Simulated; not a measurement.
**Geometry relaxation, with input and output: HfN$_{4}$H$_{9}$F (part 1 of 2)**

HfN$_{4}$H$_{9}$F, computed with RHF/def2-SVP.

The input holds or restrains some coordinates. It belongs to a series of runs on one base structure; here: pulled along the bonds that form and break, towards end B. Figures and captions count atoms from 1; the log counts them from 0 in places.

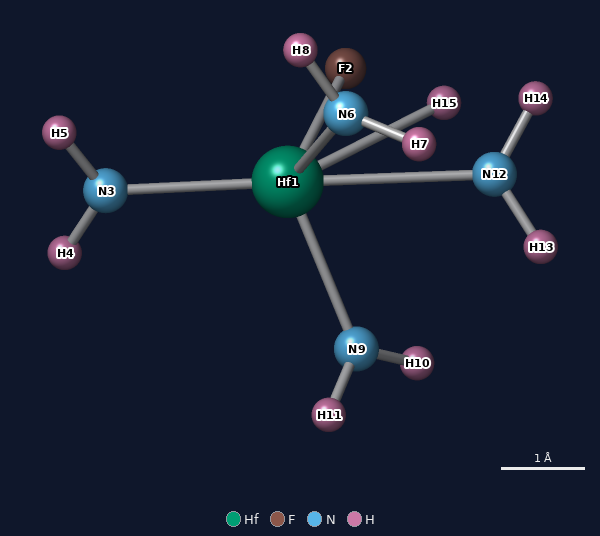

*The starting structure (ball-and-stick view, seen at a tilt; atoms are numbered from 1 in the order of the input). Sticks mark near contacts.*

Bond lengths as drawn: F–Hf 2.33 Å, Hf–N 2.21 to 2.51 Å, H–Hf 2.41 Å and H–N 1.06 Å.

Key numbers

| quantity | value |
| --- | --- |
| outcome | converged under the restraints of the input |
| total energy | −10064.3607 eV |
| mean-field energy | −10064.3607 eV |
| largest force (length of the vector) at the end, held atoms and coordinates included | 1.132 eV/Å |
| hardware | 4 threads of AMD EPYC (Zen 5), 64 GiB of memory available, shared host |
| wall time | 18 s (CPU time 64 s) |
| peak memory | 0.42 GiB |

Input
```yaml
crystal:
  periodic: [false, false, false]
  atoms:
    - { symbol: Hf, position_ang: [0.0, 0.0, 0.0] }
    - { symbol: F, position_ang: [0.0, 0.0, 2.33] }
    - { symbol: "N", position_ang: [2.084, 0.0, -0.7359] }
    - { symbol: H, position_ang: [2.5823, -0.918, -0.9166] }
    - { symbol: H, position_ang: [2.5853, 0.918, -0.9082] }
    - { symbol: "N", position_ang: [-1.0409, 1.8034, -0.7359] }
    - { symbol: H, position_ang: [-2.061, 1.7482, -1.0186] }
    - { symbol: H, position_ang: [-0.5204, 2.7241, -0.8065] }
    - { symbol: "N", position_ang: [-1.0409, -1.8034, -0.7359] }
    - { symbol: H, position_ang: [-1.5759, -2.4197, -0.0595] }
    - { symbol: H, position_ang: [-1.0055, -2.0526, -1.7656] }
    - { symbol: "N", position_ang: [-2.382, 0.0, 0.7915] }
    - { symbol: H, position_ang: [-3.102, -0.6071, 0.3052] }
    - { symbol: H, position_ang: [-2.6678, 0.6071, 1.612] }
    - { symbol: H, position_ang: [-1.3611, 0.0, 1.9863] }
basis:
  gaussian: { orbitals: def2-SVP }
hamiltonian:
  xc: hf
relax:
  f_tol: 0.15
  max_steps: 25
  restrain:
    - { distance: [0, 11], at: 2.21, k: 30.0 }
    - { distance: [14, 1], at: 0.92, k: 30.0 }
    - { distance: [0, 1], at: 3.18, k: 30.0 }
    - { distance: [14, 11], at: 2.26, k: 30.0 }
```

Launched with:
```bash
dft run input.yaml --threads 4 --pin off --max-ram 5120MiB --backend cpu --events-out ev --progress --plain --runs-dir out
```

Log
```
The last accepted step is kept in [file] (removed where the run ends without a failure and the disk answers)
Engine: dft, x86_64-unknown-linux-gnu
Functional definition: HF
  exchange = exact_x
  correlation = 0
1628 factors; integrals over basis functions are off by at most 3.4e-4 eV
mean field evaluation 1: about -10049.3642 eV, gradient 6.7e1 eV
mean field evaluation 2: about -10049.5022 eV, gradient 6.7e1 eV
mean field evaluation 4: about -10059.2740 eV, gradient 4.1e0 eV
mean field evaluation 8: about -10059.3666 eV, gradient 4.2e-1 eV
mean field -10059.36763009 eV, -369.6749419215 hartree, gradient 1.4e-5 eV, S^2 0.000000; 0 other end points of the search recorded, 0 dependent functions left out
the calculation of the forces begins
reference -10059.36763009 eV, -369.6749419215 hartree; 29, 29 occupied and 118, 118 virtual orbitals, 1628 factors
relax step   1: F+E_penalty+E_count = -10059.36763009 eV  Δ(F+E_penalty+E_count) = +0.000e0 eV  max|allowed force component| = 4.152e0 eV/Å  E_restraint = 22.80867779 eV  max|allowed force component, restraints' pulls added| = 2.722e1 eV/Å  Δτ_max = 0.0000 Å  (39 SCF iters, accepted)
  distance Hf 0 - N 11 = 2.5101 Å
  distance H 14 - F 1 = 1.4038 Å
  distance Hf 0 - F 1 = 2.3300 Å
  distance H 14 - N 11 = 1.5716 Å
these checks for a lower state are left out or cut short: starts, cluster_reference, orbital_swaps, neighbouring_geometries, increment
1628 factors; integrals over basis functions are off by at most 5.8e-4 eV
mean field evaluation 16: about -10058.5928 eV, gradient 1.5e2 eV
mean field -10060.07545591 eV, -369.7009540406 hartree, gradient 6.4e-6 eV, S^2 0.000000; 0 other end points of the search recorded, 0 dependent functions left out
[... from here on the field's lines of each further geometry are left out, up to the last ...]
relax step   2: F+E_penalty+E_count = -10060.07545591 eV  Δ(F+E_penalty+E_count) = -7.078e-1 eV  max|allowed force component| = 4.396e0 eV/Å  E_restraint = 9.44916574 eV  max|allowed force component, restraints' pulls added| = 1.972e1 eV/Å  Δτ_max = 0.1929 Å  (42 SCF iters, accepted)
relax step   3: F+E_penalty+E_count = -10060.99997235 eV  Δ(F+E_penalty+E_count) = -9.245e-1 eV  max|allowed force component| = 3.143e0 eV/Å  E_restraint = 2.82905915 eV  max|allowed force component, restraints' pulls added| = 8.096e0 eV/Å  Δτ_max = 0.1948 Å  (44 SCF iters, accepted)
relax step   4: F+E_penalty+E_count = -10061.68637671 eV  Δ(F+E_penalty+E_count) = -6.864e-1 eV  max|allowed force component| = 2.403e0 eV/Å  E_restraint = 0.28246674 eV  max|allowed force component, restraints' pulls added| = 3.965e0 eV/Å  Δτ_max = 0.1944 Å  (36 SCF iters, accepted)
relax step   5: F+E_penalty+E_count = -10062.58633203 eV  Δ(F+E_penalty+E_count) = -9.000e-1 eV  max|allowed force component| = 2.026e0 eV/Å  E_restraint = 0.01590791 eV  max|allowed force component, restraints' pulls added| = 1.434e0 eV/Å  Δτ_max = 0.1946 Å  (38 SCF iters, accepted)
relax step   6: F+E_penalty+E_count = -10062.99539251 eV  Δ(F+E_penalty+E_count) = -4.091e-1 eV  max|allowed force component| = 1.719e0 eV/Å  E_restraint = 0.00842559 eV  max|allowed force component, restraints' pulls added| = 1.820e0 eV/Å  Δτ_max = 0.1982 Å  (33 SCF iters, accepted)
relax step   7: F+E_penalty+E_count = -10063.24449523 eV  Δ(F+E_penalty+E_count) = -2.491e-1 eV  max|allowed force component| = 1.252e0 eV/Å  E_restraint = 0.00901293 eV  max|allowed force component, restraints' pulls added| = 1.252e0 eV/Å  Δτ_max = 0.1995 Å  (34 SCF iters, accepted)
relax step   8: F+E_penalty+E_count = -10063.56452128 eV  Δ(F+E_penalty+E_count) = -3.200e-1 eV  max|allowed force component| = 7.965e-1 eV/Å  E_restraint = 0.01338528 eV  max|allowed force component, restraints' pulls added| = 9.881e-1 eV/Å  Δτ_max = 0.1998 Å  (33 SCF iters, accepted)
relax step   9: F+E_penalty+E_count = -10063.77776748 eV  Δ(F+E_penalty+E_count) = -2.132e-1 eV  max|allowed force component| = 6.189e-1 eV/Å  E_restraint = 0.01473787 eV  max|allowed force component, restraints' pulls added| = 5.937e-1 eV/Å  Δτ_max = 0.1988 Å  (33 SCF iters, accepted)
relax step  10: F+E_penalty+E_count = -10063.86719619 eV  Δ(F+E_penalty+E_count) = -8.943e-2 eV  max|allowed force component| = 6.650e-1 eV/Å  E_restraint = 0.01438993 eV  max|allowed force component, restraints' pulls added| = 3.551e-1 eV/Å  Δτ_max = 0.1984 Å  (33 SCF iters, accepted)
relax step  11: F+E_penalty+E_count = -10063.90183299 eV  Δ(F+E_penalty+E_count) = -3.464e-2 eV  max|allowed force component| = 1.065e0 eV/Å  E_restraint = 0.01560930 eV  max|allowed force component, restraints' pulls added| = 1.065e0 eV/Å  Δτ_max = 0.1937 Å  (34 SCF iters, accepted)
relax step  12: F+E_penalty+E_count = -10063.98387295 eV  Δ(F+E_penalty+E_count) = -8.204e-2 eV  max|allowed force component| = 8.560e-1 eV/Å  E_restraint = 0.01829822 eV  max|allowed force component, restraints' pulls added| = 4.159e-1 eV/Å  Δτ_max = 0.1995 Å  (33 SCF iters, accepted)
relax step  13: F+E_penalty+E_count = -10064.01382790 eV  Δ(F+E_penalty+E_count) = -2.995e-2 eV  max|allowed force component| = 8.737e-1 eV/Å  E_restraint = 0.01870191 eV  max|allowed force component, restraints' pulls added| = 8.737e-1 eV/Å  Δτ_max = 0.1964 Å  (33 SCF iters, accepted)
relax step  14: F+E_penalty+E_count = -10064.05908466 eV  Δ(F+E_penalty+E_count) = -4.526e-2 eV  max|allowed force component| = 9.303e-1 eV/Å  E_restraint = 0.01770462 eV  max|allowed force component, restraints' pulls added| = 6.176e-1 eV/Å  Δτ_max = 0.1980 Å  (33 SCF iters, accepted)
relax step  15: F+E_penalty+E_count = -10064.11846465 eV  Δ(F+E_penalty+E_count) = -5.938e-2 eV  max|allowed force component| = 8.829e-1 eV/Å  E_restraint = 0.01558240 eV  max|allowed force component, restraints' pulls added| = 4.346e-1 eV/Å  Δτ_max = 0.1999 Å  (33 SCF iters, accepted)
relax step  16: F+E_penalty+E_count = -10064.17136770 eV  Δ(F+E_penalty+E_count) = -5.290e-2 eV  max|allowed force component| = 8.509e-1 eV/Å  E_restraint = 0.01687995 eV  max|allowed force component, restraints' pulls added| = 5.194e-1 eV/Å  Δτ_max = 0.1951 Å  (34 SCF iters, accepted)
relax step  17: F+E_penalty+E_count = -10064.19534277 eV  Δ(F+E_penalty+E_count) = -2.398e-2 eV  max|allowed force component| = 1.044e0 eV/Å  E_restraint = 0.01532128 eV  max|allowed force component, restraints' pulls added| = 6.590e-1 eV/Å  Δτ_max = 0.1954 Å  (33 SCF iters, accepted)
relax step  18: F+E_penalty+E_count = -10064.27506368 eV  Δ(F+E_penalty+E_count) = -7.972e-2 eV  max|allowed force component| = 8.560e-1 eV/Å  E_restraint = 0.01886759 eV  max|allowed force component, restraints' pulls added| = 2.453e-1 eV/Å  Δτ_max = 0.2000 Å  (32 SCF iters, accepted)
relax step  19: F+E_penalty+E_count = -10064.32209396 eV  Δ(F+E_penalty+E_count) = -4.703e-2 eV  max|allowed force component| = 8.010e-1 eV/Å  E_restraint = 0.01916749 eV  max|allowed force component, restraints' pulls added| = 1.133e-1 eV/Å  Δτ_max = 0.1999 Å  (33 SCF iters, accepted)
relax step  20: F+E_penalty+E_count = -10064.32425974 eV  Δ(F+E_penalty+E_count) = -2.166e-3 eV  max|allowed force component| = 8.562e-1 eV/Å  E_restraint = 0.01779873 eV  max|allowed force component, restraints' pulls added| = 5.784e-1 eV/Å  Δτ_max = 0.1935 Å  (32 SCF iters, accepted)
the calculation of the forces begins
reference -10064.36070695 eV, -369.8584341117 hartree; 29, 29 occupied and 118, 118 virtual orbitals, 1629 factors
relax step  21: F+E_penalty+E_count = -10064.36070695 eV  Δ(F+E_penalty+E_count) = -3.645e-2 eV  max|allowed force component| = 1.023e0 eV/Å  E_restraint = 0.02059688 eV  max|allowed force component, restraints' pulls added| = 1.298e-1 eV/Å  Δτ_max = 0.2000 Å  (33 SCF iters, accepted)
```

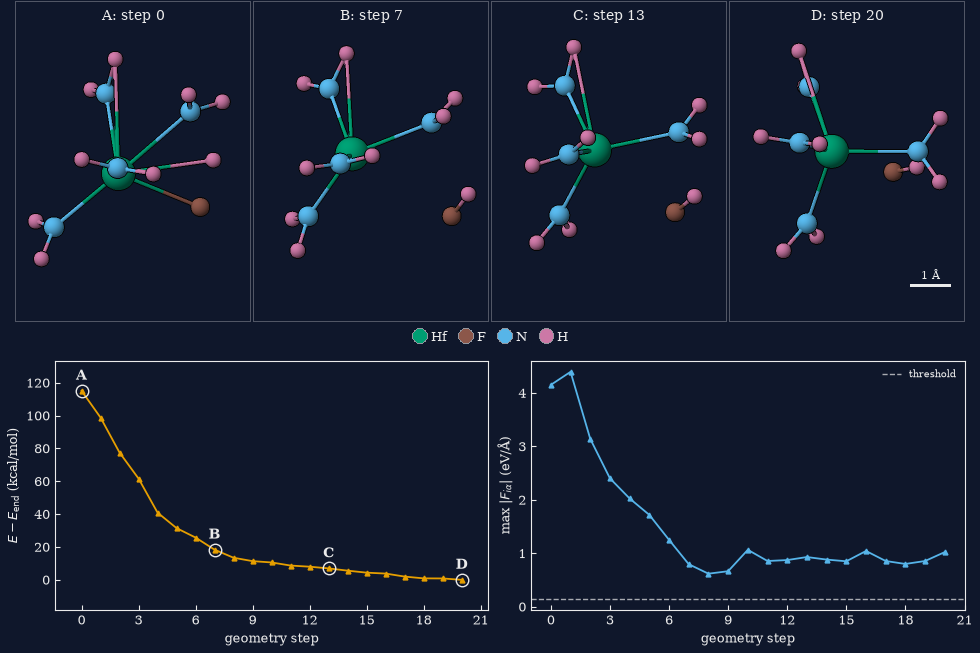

*Frames of the restrained relaxation (ball-and-stick view, seen at an oblique angle) above the curves, on which the letters mark them (the first geometry is step 0 here and step 1 in the log).*

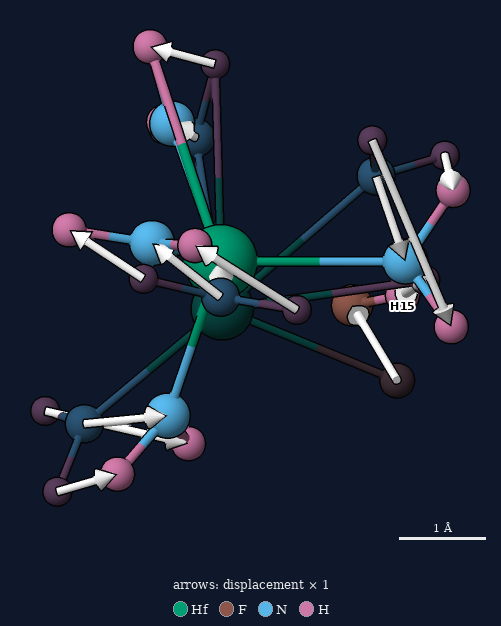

*Start (faint) and end (solid) with the displacements as white arrows, at true length (ball-and-stick view, seen at an oblique angle). The two geometries are laid on each other by the best rigid fit.*

H13 moves most after the best rigid fit: 2.47 Å. Largest moves by element: H 2.47 Å, F 1.80 Å, N 1.08 Å, Hf 0.78 Å. Distances before and after: Hf1–F2 2.330 → 3.179 Å, Hf1–H15 2.408 → 2.981 Å, F2–H15 1.404 → 0.915 Å, Hf1–N12 2.510 → 2.175 Å. New bonds form: F2–H15 (1.40 → 0.92 Å). Bonds break: Hf1–F2 (2.33 → 3.18 Å). Among the angles that change: N3–Hf1–N12 178.9° → 109.2°, H7–Hf1–N12 55.5° → 108.8°, N6–Hf1–N12 70.0° → 108.6°. The energy falls by 115.1 kcal/mol in 20 geometry steps. The largest force component goes from 4.2 to 1 eV/Å. (Atoms are counted from 1 in the order of the input.)

```
  distance Hf 0 - N 11 = 2.1747 Å
  distance H 14 - F 1 = 0.9155 Å
  distance Hf 0 - F 1 = 3.1791 Å
  distance H 14 - N 11 = 2.2499 Å
1629 factors; integrals over basis functions are off by at most 9.9e-4 eV
mean field -10064.36070695 eV, -369.8584341117 hartree, gradient 6.8e-5 eV, S^2 0.000000; 1 other end points of the search recorded, 0 dependent functions left out
the calculation of the forces begins
reference -10064.36070695 eV, -369.8584341117 hartree; 29, 29 occupied and 118, 118 virtual orbitals, 1629 factors
Total energy: -10064.36070695 eV, -369.8584341117 hartree
Atom 0 at    -0.653268    -0.166129    -0.389677 Å, force    -0.483309    -0.016662     1.023408 eV/Å
Atom 1 at     0.206114     1.643217     2.079048 Å, force    -0.172887    -0.157891     0.029215 eV/Å
Atom 2 at     1.320869    -0.565156     0.046033 Å, force    -0.025563    -0.007896     0.007504 eV/Å
Atom 3 at     1.910095    -1.279269    -0.343696 Å, force    -0.006092    -0.002484     0.010424 eV/Å
Atom 4 at     1.863273    -0.027395     0.701393 Å, force     0.001311     0.004292    -0.011563 eV/Å
Atom 5 at    -0.971201     1.745024    -1.099744 Å, force    -0.005404    -0.032949    -0.064714 eV/Å
Atom 6 at    -1.651281     1.998109    -1.795954 Å, force     0.014452     0.023640    -0.004342 eV/Å
Atom 7 at    -0.459895     2.573487    -0.845024 Å, force    -0.032335    -0.032191     0.005254 eV/Å
Atom 8 at    -1.274414    -1.509265    -1.814640 Å, force    -0.046649    -0.055139    -0.121080 eV/Å
Atom 9 at    -1.923991    -2.264943    -1.677718 Å, force     0.017933     0.018033    -0.011989 eV/Å
Atom 10 at    -0.980327    -1.523271    -2.777803 Å, force    -0.022310     0.005589     0.045798 eV/Å
Atom 11 at    -1.853342    -0.450466     1.401439 Å, force     0.763461     0.337216    -0.735582 eV/Å
Atom 12 at    -1.757337    -1.231544     2.029332 Å, force    -0.009458     0.026060    -0.011761 eV/Å
Atom 13 at    -2.771513    -0.058345     1.531851 Å, force     0.035016    -0.025885     0.007668 eV/Å
Atom 14 at    -0.509682     1.115947     2.297460 Å, force    -0.028166    -0.083732    -0.168239 eV/Å
Dipole moment:    -0.240618    -0.261033    -0.140319 e Å
```

Trajectory as extended XYZ (Å, eV, eV/Å), 21 frames, from step=1 to step=21
```
15
Properties=species:S:1:pos:R:3:forces:R:3 step=1 energy=-10059.36763
Hf    0.0000    0.0000    0.0000   -3.1288   0.1902  -0.7754
F     0.0000    0.0000    2.3300   -1.9442   0.2407  -2.7520
N     2.0840    0.0000   -0.7359   -1.4932   0.0714   0.6395
H     2.5823   -0.9180   -0.9166   -0.4212   2.5763   0.1596
H     2.5853    0.9180   -0.9082   -0.3895  -2.5947   0.0900
N    -1.0409    1.8034   -0.7359    2.0547  -0.5149   0.1943
H    -2.0610    1.7482   -1.0186    2.5424   0.7539   0.8195
H    -0.5204    2.7241   -0.8065   -1.8181  -1.7131  -0.4821
N    -1.0409   -1.8034   -0.7359    1.5455   0.7121  -0.1443
H    -1.5759   -2.4197   -0.0595    1.0268   1.0975  -2.2106
H    -1.0055   -2.0526   -1.7656   -0.3687  -0.2279   2.5459
N    -2.3820    0.0000    0.7915    2.5250   1.1378   4.1524
H    -3.1020   -0.6071    0.3052    1.5766   0.7148   2.3846
H    -2.6678    0.6071    1.6120   -1.4359  -0.5803  -2.5555
H    -1.3611    0.0000    1.9863   -0.2712  -1.8639  -2.0658
15
Properties=species:S:1:pos:R:3:forces:R:3 step=2 energy=-10060.07546
Hf   -0.1029    0.0023   -0.1632   -1.9947   0.2702   0.6298
F    -0.0816    0.0028    2.4709   -4.3963   0.0695  -2.9790
N     2.0613    0.0006   -0.7283   -1.6728   0.0321   0.2800
H     2.5772   -0.8934   -0.9146   -0.4082   2.0973   0.2107
H     2.5808    0.8934   -0.9071   -0.3656  -2.0902   0.1650
N    -1.0235    1.7979   -0.7377    1.1961   0.0545  -0.6526
H    -2.0354    1.7558   -1.0097    2.0535   0.7034   0.7994
H    -0.5346    2.7124   -0.8125   -1.2250  -1.1431  -0.4748
N    -1.0252   -1.7986   -0.7381    1.0405  -0.0231  -0.6689
H    -1.5661   -2.4086   -0.0805    0.7831   1.0119  -1.8059
H    -1.0087   -2.0571   -1.7458   -0.3024  -0.4327   1.7302
N    -2.3705    0.0268    0.7183    1.6176   0.5044   3.3342
H    -3.0901   -0.6087    0.3240    0.9785   0.6504   1.5323
H    -2.6791    0.5968    1.5735   -0.5231  -1.0094  -2.6022
H    -1.2076   -0.0225    2.0929    3.2188  -0.6952   0.5017
15
Properties=species:S:1:pos:R:3:forces:R:3 step=3 energy=-10060.99997
Hf   -0.1831    0.0076   -0.2700   -0.8193   0.0889   1.2248
F    -0.1658   -0.0010    2.5715   -1.7041   0.0695  -1.6086
N     2.0358    0.0010   -0.7278   -1.7823   0.0388   0.1709
H     2.5715   -0.8699   -0.9109   -0.4133   1.6136   0.2289
H     2.5757    0.8703   -0.9038   -0.3620  -1.6017   0.1946
N    -1.0121    1.8003   -0.7536    0.6139   0.5185  -1.0352
H    -2.0152    1.7663   -0.9999    1.4137   0.7172   0.6787
H    -0.5455    2.7049   -0.8199   -0.7356  -0.4490  -0.5086
N    -1.0135   -1.8023   -0.7489    0.6581  -0.4905  -0.6419
H    -1.5588   -2.3969   -0.1014    0.5057   0.7717  -1.4557
H    -1.0125   -2.0670   -1.7333   -0.2577  -0.7007   0.8024
N    -2.3614    0.0374    0.6503    1.1574   0.7204   3.1429
H    -3.0853   -0.6032    0.3350    0.4438   0.1711   0.8265
H    -2.6766    0.5783    1.5358    0.0805  -1.1728  -2.7497
H    -1.0593   -0.0257    2.2193    1.2012  -0.2950   0.7301
15
Properties=species:S:1:pos:R:3:forces:R:3 step=4 energy=-10061.68638
Hf   -0.2615    0.0128   -0.3428    0.2830  -0.1338   1.3199
F    -0.1698   -0.0017    2.7255    2.1042   0.1756   0.2419
N     1.9429    0.0036   -0.7339   -1.2232   0.0564   0.1349
H     2.5266   -0.8247   -0.8891   -0.5276   0.7448   0.2228
H     2.5353    0.8265   -0.8837   -0.4804  -0.7369   0.1986
N    -0.9801    1.8269   -0.8345    0.0070   0.3807  -0.7656
H    -1.9898    1.8186   -0.9650    0.7834   0.6708   0.2974
H    -0.5493    2.7305   -0.8601   -0.2239   0.2338  -0.5242
N    -0.9750   -1.8364   -0.7922    0.4007  -0.3025  -0.5605
H    -1.5581   -2.3748   -0.1576    0.1550   0.2567  -0.8436
H    -1.0183   -2.1251   -1.7504   -0.1618  -0.8148  -0.0186
N    -2.3024    0.0140    0.6269    0.5158   0.4149   2.3747
H    -3.0527   -0.6062    0.3552    0.4311  -0.1281   0.3411
H    -2.6639    0.5654    1.4433    0.3401  -0.5060  -1.6996
H    -0.9897   -0.0294    2.4008   -2.4033  -0.3117  -0.7192
```
